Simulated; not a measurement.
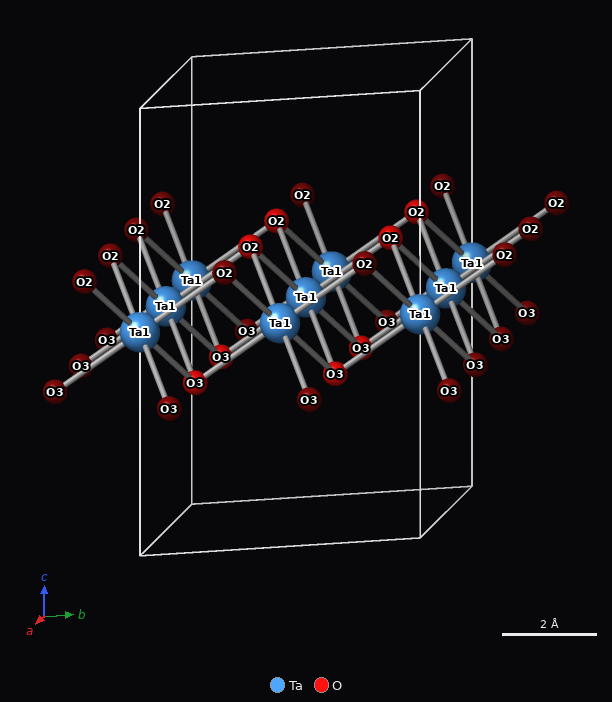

The structure as given in the input (ball-and-stick view of the 2 × 2 repeat of the cell, with the vacuum cut short, seen slightly off an axis; neighbours outside the cell are drawn fainter; atoms are numbered from 1 in the order of the input). An atom can appear more than once, as a periodic image. Near neighbours in the periodic cell (some may lie outside the picture): Ta has 6 O at 2.28 Å; O has 3 Ta at 2.28 Å.

**TaO₂: geometry relaxation (part 1 of 2)**

- system: TaO₂ (slab, 3 atoms in the cell)
- method: DFT PBE+D3(BJ), scalar-relativistic, plane waves, PAW, PAW set soft_1, no spin polarisation

Figures and captions count atoms from 1; the log counts them from 0 in places.

Input file
```yaml
crystal:
  lattice:
    - [3.1780752, 0.0, 0.0]
    - [-1.5890376, 2.7522938583, 0.0]
    - [0.0, 0.0, 32.0]
  atoms:
    - { symbol: Ta, position: [0.0, 0.0, 0.5] }
    - { symbol: O, position: [0.3333333333, 0.6666666667, 0.5421174943] }
    - { symbol: O, position: [0.6666666667, 0.3333333333, 0.4578825057] }
  periodic: [true, true, false]
basis:
  ecutwfc: 420
kpoints:
  mp_grid: { grid: [9, 9, 1] }
hamiltonian:
  xc: pbe
  pseudopotentials: { kind: paw, paw: { folder: soft_1 } }
  dispersion: d3bj
scf:
  occupations: { method: gaussian, width: 0.1 }
output:
  forces: true
  stress: true
  eigenvalues: true
relax:
  adjacent_minimum: "off"
  f_tol: 0.05
  max_steps: 80
  cell: { stress_2d_tol: 0.02 }
```

Hardware: 1 thread of Arm Neoverse V1, 24 GiB of memory available, shared host.

Command:
```bash
dft run input.yaml --threads 1 --pin off --max-ram 3072MiB --backend cpu --events-out ev --progress --plain --runs-dir out
```

What the program printed
```
Engine: dft, aarch64-unknown-linux-gnu
Pseudopotentials: kind: paw
Pseudopotential: Ta, paw, valence charge 13, recommended cutoff 420 eV (normal), [file]
Pseudopotential: O, paw, valence charge 6, recommended cutoff 420 eV (normal), [file]
Functional definition: PBE
  parameter kappa = 0.804
  parameter beta = 0.06672455060314922
  exchange = pbe_x(kappa = kappa, mu = beta*pi^2/3)
  correlation = pbe_c(beta = beta)
Crystal: 3 atoms, lattice volume = 279.904 Å³
Basis set: ecut = 420 eV, 5519 PW (Γ), exchange–correlation on 48×48×432 points (8 copies of the dense FFT grid, shifted against one another)
Bands: 17, of which v1, the nominal top of the filled ones, is band 13 counted from 1 (12 counted from 0)
Symmetry: 12 space group operations
Space group: P-3m1 (ITA 164), of the structure as read, at distance tolerance 6.5e-5 Å
k-points: 12 of 81
Non-local potential: Ta, projectors of the file, l = 0: 3, l = 1: 2, l = 2: 2, l = 3: 1
Non-local potential: O, projectors of the file, l = 0: 2, l = 1: 2, l = 2: 1
PAW form: soft (Blöchl's): semilocal exchange-correlation on the pseudo side does not see the compensation charge
PAW one-centre angular grid: Ta, 590 points (default); XC on 64 Gauss nodes
PAW one-centre angular grid: O, 110 points (default); XC on 64 Gauss nodes
Initial density: superposition of atomic densities (neutral atoms: chi_scale 0, normalization atom)
Initial wavefunctions: pseudopotential atomic-orbital guess
Functional: x = pbe(κ = 0.804, μ = 0.2195149727645171), c = pbe(β = 0.06672455060314922)
SCF iter   1: F=—  HF=-11072.547216 eV  |F-HF|=—  |Δ(HF+E_count)|=         —  Δρ=6.53e-2  dr2=1.67e1  ethr=3.10e-3  ⟨swp⟩=9.7  Hψ=1506  notcnv=0
preconditioner: auto → LDOS  [metal: Δε(μ)=0.033 eV  Ē_g=8.748 eV  σ=0.100 eV  W_gap=0.19  n_scr=18 (ndim 8)  ℏωp=8.0 eV  f_vac=0.811  D(μ)=2.40/eV (n_scr^D=12)  β→1.0]
SCF iter   2: F=—  HF=-11069.144559 eV  |F-HF|=—  |Δ(HF+E_count)|=    3.40e0  Δρ=2.27e-2  dr2=1.07e0  ethr=3.10e-3  ⟨swp⟩=4.9  Hψ=752  notcnv=0  defer=1
SCF iter   3: F=—  HF=-11069.003824 eV  |F-HF|=—  |Δ(HF+E_count)|=   1.41e-1  Δρ=1.13e-2  dr2=3.04e-1  ethr=3.10e-3  ⟨swp⟩=3.2  Hψ=535  notcnv=0  defer=2
SCF iter   4: F=—  HF=-11068.968366 eV  |F-HF|=—  |Δ(HF+E_count)|=   3.55e-2  Δρ=1.82e-3  dr2=7.76e-3  ethr=1.22e-3  ⟨swp⟩=3.3  Hψ=449  notcnv=0  defer=2
SCF iter   5: F=—  HF=-11068.972551 eV  |F-HF|=—  |Δ(HF+E_count)|=   4.19e-3  Δρ=3.96e-4  dr2=2.61e-4  ethr=3.10e-5  ⟨swp⟩=3.2  Hψ=455  notcnv=0  defer=1
SCF iter   6: F=—  HF=-11068.972666 eV  |F-HF|=—  |Δ(HF+E_count)|=   1.15e-4  Δρ=9.61e-5  dr2=4.68e-5  ethr=1.05e-6  ⟨swp⟩=3.4  Hψ=445  notcnv=0  defer=1
SCF iter   7: F=—  HF=-11068.972638 eV  |F-HF|=—  |Δ(HF+E_count)|=   2.81e-5  Δρ=1.81e-5  dr2=1.63e-6  ethr=1.87e-7  ⟨swp⟩=3.2  Hψ=404  notcnv=0  defer=1
iter 8 did not close the SCF: its close was put off until two iterations running show no level that it waits for move by more than its bar (scf_convergence_deferred on its scf_iter line)
SCF iter   8: F=-11068.972640 eV  HF=-11068.972639 eV  |F-HF|=2.15e-7  |Δ(HF+E_count)|=   1.82e-6  Δρ=4.16e-6  dr2=5.64e-8  ethr=4.00e-10  ⟨swp⟩=10.8  Hψ=1642  notcnv=0
iter 9 did not close the SCF: its close was put off until two iterations running show no level that it waits for move by more than its bar (scf_convergence_deferred on its scf_iter line)
SCF iter   9: F=-11068.972640 eV  HF=-11068.972640 eV  |F-HF|=1.83e-8  |Δ(HF+E_count)|=   2.25e-7  Δρ=1.17e-6  dr2=4.05e-9  ethr=2.26e-10  ⟨swp⟩=4.4  Hψ=923  notcnv=0
SCF iter  10: F=-11068.972640 eV  HF=-11068.972640 eV  |F-HF|=9.97e-10  |Δ(HF+E_count)|=   1.98e-8  Δρ=1.65e-7  dr2=3.74e-11  ethr=1.62e-11  ⟨swp⟩=3.7  Hψ=873  notcnv=0
SCF 1 converged in 10 iterations: F = -11068.972640 eV  dr2 = 3.74e-11
  greatest PAW one-centre occupation: 0.999 electrons in one spin orbital (limit 2), on the Ta atom at site 0 (counted from 0), in its partial waves of l = 0
relax step   1: F+E_penalty+E_count = -11068.97263967 eV  Δ(F+E_penalty+E_count) = +0.000e0 eV  max|allowed force component| = 4.090e0 eV/Å  Δτ_max = 0.0000 Å  P = -16.803 N/m  Ω = 279.904 Å³  fix = [c, alpha, beta]  reactions: c +0.000 N/m  (10 SCF iters, dr2 threshold 1.00e-7 eV, accepted)
Crystal: 3 atoms, lattice volume = 274.200 Å³
Basis set: ecut = 420 eV, 5315 PW (Γ), exchange–correlation on 48×48×432 points (8 copies of the dense FFT grid, shifted against one another)
Initial density: handed on by an earlier stage of this run
Initial wavefunctions: those handed on with the density
iter 1 solved again at ethr=1.87e-3 eV; its pass at ethr=3.10e-3 eV (dr2=4.67e-1 eV) is discarded
SCF iter   1: F=—  HF=-11070.408400 eV  |F-HF|=—  |Δ(HF+E_count)|=         —  Δρ=1.59e-2  dr2=4.67e-1  ethr=1.87e-3  ⟨swp⟩=1.8  Hψ=1767  notcnv=0
preconditioner: auto → LDOS  [insulator: Δε(μ)=0.184 eV  Ē_g=11.271 eV  σ=0.100 eV  W_gap=0.72  n_scr=18 (ndim 8)  ℏωp=9.2 eV  f_vac=0.831  D(μ)=2.47/eV (n_scr^D=12)  ε∞_Penn≈1.7  β→1.0]
SCF iter   2: F=—  HF=-11070.274944 eV  |F-HF|=—  |Δ(HF+E_count)|=   1.33e-1  Δρ=8.70e-3  dr2=1.23e-1  ethr=1.87e-3  ⟨swp⟩=4.1  Hψ=483  notcnv=0
SCF iter   3: F=—  HF=-11070.250331 eV  |F-HF|=—  |Δ(HF+E_count)|=   2.46e-2  Δρ=6.64e-4  dr2=1.35e-3  ethr=4.91e-4  ⟨swp⟩=2.9  Hψ=490  notcnv=0
SCF iter   4: F=—  HF=-11070.251371 eV  |F-HF|=—  |Δ(HF+E_count)|=   1.04e-3  Δρ=2.55e-4  dr2=9.57e-5  ethr=5.39e-6  ⟨swp⟩=3.5  Hψ=468  notcnv=0
SCF iter   5: F=—  HF=-11070.251426 eV  |F-HF|=—  |Δ(HF+E_count)|=   5.50e-5  Δρ=7.58e-5  dr2=1.10e-5  ethr=3.83e-7  ⟨swp⟩=3.2  Hψ=425  notcnv=0
SCF iter   6: F=—  HF=-11070.251443 eV  |F-HF|=—  |Δ(HF+E_count)|=   1.74e-5  Δρ=2.20e-5  dr2=1.10e-6  ethr=4.40e-8  ⟨swp⟩=3.7  Hψ=444  notcnv=0
SCF iter   7: F=-11070.251444 eV  HF=-11070.251444 eV  |F-HF|=1.28e-7  |Δ(HF+E_count)|=   6.40e-7  Δρ=4.25e-6  dr2=3.35e-8  ethr=1.20e-9  ⟨swp⟩=12.6  Hψ=1360  notcnv=0
SCF 2 converged in 7 iterations: F = -11070.251444 eV  dr2 = 3.35e-8
relax step   2: F+E_penalty+E_count = -11070.25144379 eV  Δ(F+E_penalty+E_count) = -1.279e0 eV  max|allowed force component| = 1.464e0 eV/Å  Δτ_max = 0.1947 Å  P = -10.488 N/m  Ω = 274.200 Å³  energy of the carried Pulay correction = +1.920e-3 eV  fix = [c, alpha, beta]  reactions: c -0.000 N/m  (7 SCF iters, dr2 threshold 3.00e-7 eV, accepted)
Crystal: 3 atoms, lattice volume = 248.666 Å³
Basis set: ecut = 420 eV, 4727 PW (Γ), exchange–correlation on 48×48×432 points (8 copies of the dense FFT grid, shifted against one another)
iter 1 solved again at ethr=1.01e-3 eV; its pass at ethr=3.10e-3 eV (dr2=2.52e-1 eV) is discarded
SCF iter   1: F=—  HF=-11070.527080 eV  |F-HF|=—  |Δ(HF+E_count)|=         —  Δρ=1.09e-2  dr2=2.54e-1  ethr=1.01e-3  ⟨swp⟩=1.4  Hψ=1865  notcnv=0
preconditioner: auto → LDOS  [insulator: Δε(μ)=0.206 eV  Ē_g=12.670 eV  σ=0.100 eV  W_gap=0.68  n_scr=18 (ndim 8)  ℏωp=9.7 eV  f_vac=0.832  D(μ)=2.24/eV (n_scr^D=12)  ε∞_Penn≈1.6  β→1.0]
SCF iter   2: F=—  HF=-11070.448959 eV  |F-HF|=—  |Δ(HF+E_count)|=   7.81e-2  Δρ=6.49e-3  dr2=6.00e-2  ethr=1.01e-3  ⟨swp⟩=4.9  Hψ=541  notcnv=0  defer=1
SCF iter   3: F=—  HF=-11070.434924 eV  |F-HF|=—  |Δ(HF+E_count)|=   1.40e-2  Δρ=5.05e-4  dr2=6.34e-4  ethr=2.40e-4  ⟨swp⟩=3.0  Hψ=489  notcnv=0
SCF iter   4: F=—  HF=-11070.435732 eV  |F-HF|=—  |Δ(HF+E_count)|=   8.08e-4  Δρ=2.10e-4  dr2=4.79e-5  ethr=2.54e-6  ⟨swp⟩=3.5  Hψ=515  notcnv=0
SCF iter   5: F=—  HF=-11070.435722 eV  |F-HF|=—  |Δ(HF+E_count)|=   1.00e-5  Δρ=5.13e-5  dr2=3.48e-6  ethr=1.92e-7  ⟨swp⟩=3.6  Hψ=451  notcnv=0
SCF iter   6: F=—  HF=-11070.435731 eV  |F-HF|=—  |Δ(HF+E_count)|=   8.64e-6  Δρ=1.84e-5  dr2=4.40e-7  ethr=1.20e-9  ⟨swp⟩=16.9  Hψ=1642  notcnv=0
iter 7 did not close the SCF: its close was put off until two iterations running show no level that it waits for move by more than its bar (scf_convergence_deferred on its scf_iter line)
SCF iter   7: F=-11070.435731 eV  HF=-11070.435731 eV  |F-HF|=6.92e-8  |Δ(HF+E_count)|=   2.67e-7  Δρ=3.14e-6  dr2=1.20e-8  ethr=1.20e-9  ⟨swp⟩=9.2  Hψ=1048  notcnv=0
SCF iter   8: F=-11070.435731 eV  HF=-11070.435731 eV  |F-HF|=9.62e-9  |Δ(HF+E_count)|=   6.31e-8  Δρ=4.32e-7  dr2=3.31e-10  ethr=4.79e-11  ⟨swp⟩=4.6  Hψ=837  notcnv=0
SCF 3 converged in 8 iterations: F = -11070.435731 eV  dr2 = 3.31e-10
relax step   3: F+E_penalty+E_count = -11070.43573141 eV  Δ(F+E_penalty+E_count) = -1.843e-1 eV  max|allowed force component| = 1.250e0 eV/Å  Δτ_max = 0.0677 Å  P = +6.616 N/m  Ω = 248.666 Å³  energy of the carried Pulay correction = +1.102e-2 eV  fix = [c, alpha, beta]  reactions: c +0.000 N/m  (8 SCF iters, dr2 threshold 3.00e-7 eV, accepted)
Crystal: 3 atoms, lattice volume = 256.260 Å³
Basis set: ecut = 420 eV, 4967 PW (Γ), exchange–correlation on 48×48×432 points (8 copies of the dense FFT grid, shifted against one another)
iter 1 solved again at ethr=2.27e-4 eV; its pass at ethr=3.10e-3 eV (dr2=5.68e-2 eV) is discarded
SCF iter   1: F=—  HF=-11070.538828 eV  |F-HF|=—  |Δ(HF+E_count)|=         —  Δρ=4.95e-3  dr2=5.93e-2  ethr=2.27e-4  ⟨swp⟩=2.7  Hψ=1697  notcnv=0
preconditioner: auto → LDOS  [insulator: Δε(μ)=0.217 eV  Ē_g=12.029 eV  σ=0.100 eV  W_gap=0.67  n_scr=18 (ndim 8)  ℏωp=9.6 eV  f_vac=0.834  D(μ)=1.94/eV (n_scr^D=10)  ε∞_Penn≈1.6  β→1.0]
SCF iter   2: F=—  HF=-11070.520354 eV  |F-HF|=—  |Δ(HF+E_count)|=   1.85e-2  Δρ=3.49e-3  dr2=1.95e-2  ethr=2.27e-4  ⟨swp⟩=3.6  Hψ=492  notcnv=0
SCF iter   3: F=—  HF=-11070.515598 eV  |F-HF|=—  |Δ(HF+E_count)|=   4.76e-3  Δρ=3.28e-4  dr2=3.11e-4  ethr=7.82e-5  ⟨swp⟩=3.0  Hψ=440  notcnv=0
SCF iter   4: F=—  HF=-11070.515870 eV  |F-HF|=—  |Δ(HF+E_count)|=   2.71e-4  Δρ=1.05e-4  dr2=1.87e-5  ethr=1.24e-6  ⟨swp⟩=3.8  Hψ=475  notcnv=0
SCF iter   5: F=—  HF=-11070.515889 eV  |F-HF|=—  |Δ(HF+E_count)|=   1.93e-5  Δρ=2.54e-5  dr2=1.10e-6  ethr=7.47e-8  ⟨swp⟩=3.6  Hψ=438  notcnv=0
iter 6 did not close the SCF: its close was put off until two iterations running show no level that it waits for move by more than its bar (scf_convergence_deferred on its scf_iter line)
SCF iter   6: F=-11070.515892 eV  HF=-11070.515892 eV  |F-HF|=9.45e-8  |Δ(HF+E_count)|=   2.71e-6  Δρ=4.85e-6  dr2=3.50e-8  ethr=1.20e-9  ⟨swp⟩=14.7  Hψ=1457  notcnv=0
SCF iter   7: F=-11070.515892 eV  HF=-11070.515892 eV  |F-HF|=1.41e-8  |Δ(HF+E_count)|=   9.64e-8  Δρ=1.14e-6  dr2=1.65e-9  ethr=1.40e-10  ⟨swp⟩=4.5  Hψ=912  notcnv=0
the search or the solves at the SCF's close seem to have found levels that the self-consistency loop had missed (the run counts 1). By its estimate they hold under 1e-12 electrons; where the run keeps them, the occupations were computed again with them
SCF 4 converged in 7 iterations: F = -11070.515892 eV  dr2 = 1.65e-9
relax step   4: F+E_penalty+E_count = -11070.51589172 eV  Δ(F+E_penalty+E_count) = -8.016e-2 eV  max|allowed force component| = 1.467e-1 eV/Å  Δτ_max = 0.0426 Å  P = -1.187 N/m  Ω = 256.260 Å³  energy of the carried Pulay correction = +8.224e-3 eV  fix = [c, alpha, beta]  reactions: c -0.000 N/m  (7 SCF iters, dr2 threshold 3.00e-7 eV, accepted)
Crystal: 3 atoms, lattice volume = 254.381 Å³
Basis set: ecut = 420 eV, 4895 PW (Γ), exchange–correlation on 48×48×432 points (8 copies of the dense FFT grid, shifted against one another)
iter 1 solved again at ethr=4.19e-6 eV; its pass at ethr=3.10e-3 eV (dr2=1.05e-3 eV) is discarded
SCF iter   1: F=—  HF=-11070.519316 eV  |F-HF|=—  |Δ(HF+E_count)|=         —  Δρ=6.05e-4  dr2=8.26e-4  ethr=4.19e-6  ⟨swp⟩=4.7  Hψ=1727  notcnv=0
preconditioner: auto → LDOS  [insulator: Δε(μ)=0.214 eV  Ē_g=12.124 eV  σ=0.100 eV  W_gap=0.68  n_scr=18 (ndim 8)  ℏωp=9.6 eV  f_vac=0.833  D(μ)=2.00/eV (n_scr^D=12)  ε∞_Penn≈1.6  β→1.0]
SCF iter   2: F=—  HF=-11070.519033 eV  |F-HF|=—  |Δ(HF+E_count)|=   2.82e-4  Δρ=3.74e-4  dr2=2.07e-4  ethr=3.30e-6  ⟨swp⟩=3.2  Hψ=423  notcnv=0
SCF iter   3: F=—  HF=-11070.519048 eV  |F-HF|=—  |Δ(HF+E_count)|=   1.45e-5  Δρ=3.22e-5  dr2=2.68e-6  ethr=8.28e-7  ⟨swp⟩=3.1  Hψ=386  notcnv=0
iter 4 did not close the SCF: its close was put off until two iterations running show no level that it waits for move by more than its bar (scf_convergence_deferred on its scf_iter line)
SCF iter   4: F=-11070.519055 eV  HF=-11070.519055 eV  |F-HF|=2.96e-7  |Δ(HF+E_count)|=   6.60e-6  Δρ=8.10e-6  dr2=9.08e-8  ethr=1.20e-9  ⟨swp⟩=14.9  Hψ=1553  notcnv=0
iter 5 did not close the SCF: its close was put off until two iterations running show no level that it waits for move by more than its bar (scf_convergence_deferred on its scf_iter line)
SCF iter   5: F=-11070.519055 eV  HF=-11070.519055 eV  |F-HF|=8.03e-8  |Δ(HF+E_count)|=   2.47e-7  Δρ=1.56e-6  dr2=3.95e-9  ethr=3.63e-10  ⟨swp⟩=5.2  Hψ=941  notcnv=0
SCF iter   6: F=-11070.519055 eV  HF=-11070.519055 eV  |F-HF|=9.87e-9  |Δ(HF+E_count)|=   7.10e-8  Δρ=3.89e-7  dr2=2.29e-10  ethr=1.58e-11  ⟨swp⟩=3.8  Hψ=852  notcnv=0
SCF 5 converged in 6 iterations: F = -11070.519055 eV  dr2 = 2.29e-10
relax step   5: F+E_penalty+E_count = -11070.51905485 eV  Δ(F+E_penalty+E_count) = -3.163e-3 eV  max|allowed force component| = 4.912e-3 eV/Å  Δτ_max = 0.0018 Å  P = -0.014 N/m  Ω = 254.381 Å³  energy of the carried Pulay correction = +8.909e-3 eV  fix = [c, alpha, beta]  reactions: c -0.000 N/m  (6 SCF iters, dr2 threshold 3.00e-7 eV, accepted)
Initial wavefunctions: pseudopotential atomic-orbital guess (no wavefunctions were taken with the density)
iter 1 solved again at ethr=1.39e-7 eV; its pass at ethr=3.10e-3 eV (dr2=3.47e-5 eV) is discarded
```
